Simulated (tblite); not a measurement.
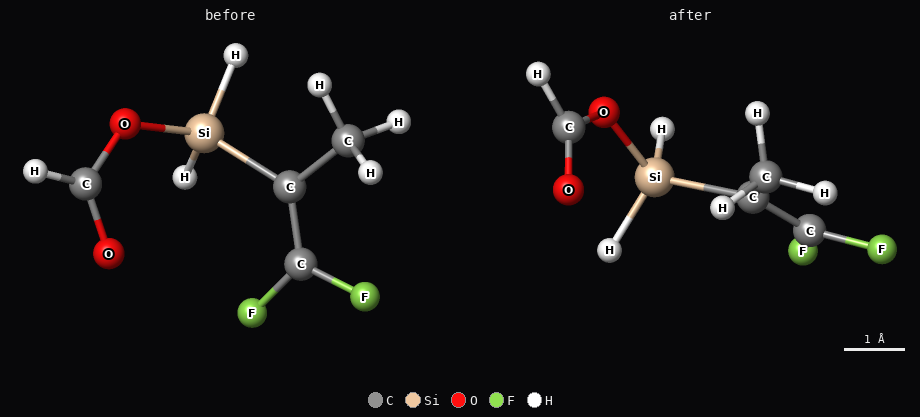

The structure of C4H6F2O2Si before (left) and after (right) a relaxation, at one scale.

The picture is a ball-and-stick view, seen face on.

These are results of tblite 0.8.0, GFN2-xTB geometry optimisation, gas phase, not measurements. 

Describe what moved and what it gained.

An H atom moves most after the best rigid fit: 2.42 Å. Largest moves by element: H 2.42 Å, F 2.27 Å, O 1.43 Å, C 1.22 Å, Si 0.79 Å. Near-neighbour distances that change, for instance: C–O 1.258 → 1.193 Å, C–O 1.373 → 1.311 Å, C–H 1.137 → 1.089 Å, C–Si 1.853 → 1.890 Å. Bond angles that change, for instance: O–Si–H 112.5° → 98.0°, O–C–H 121.0° → 110.8°, H–Si–H 105.9° → 115.8°. Among other motions, groups turn about C–Si by about 100°, C–C by about 35°. Over 177 geometry steps the energy falls by 19.7 kcal/mol. Cost: 4.2 s on 1 thread of Intel(R) Xeon(R) Processor @ 2.50GHz, with other jobs on the host.
